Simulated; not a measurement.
# B on Ag(111): the work function

The potential energy of an electron, averaged over planes parallel to the surface, for a clean slab of Ag(111) and one with B on its upper face (PBE). Zero is each slab's Fermi level.

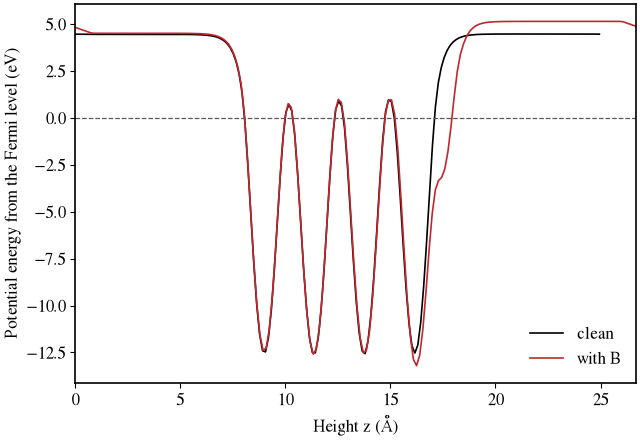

There is one B atom to 14.5 Å² of surface. B raises the work function of the covered face from 4.47 to 5.14 eV; the bare lower face of the same slab stays at 4.51 eV. A rise means that the layer carries a dipole with its negative end outwards, of 0.05 e Å for each adsorbate. The slopes at the cell's edges are the counter-step of the dipole correction.

Unless a measurement is named, the values are calculated.

What the underlying runs cost (PBE, cutoff 420 eV), all on 4 threads of Intel Xeon Platinum 8259CL at 2.50GHz (Skylake/Cascade Lake), shared host:

| run | formula | atoms | k-mesh | wall time |
| --- | --- | --- | --- | --- |
| relaxation of atoms | Ag | 4 | 12×12×1 | 19 s |
| relaxation of atoms and DOS | Ag8B | 18 | 6×6×1 | 4.8 min |
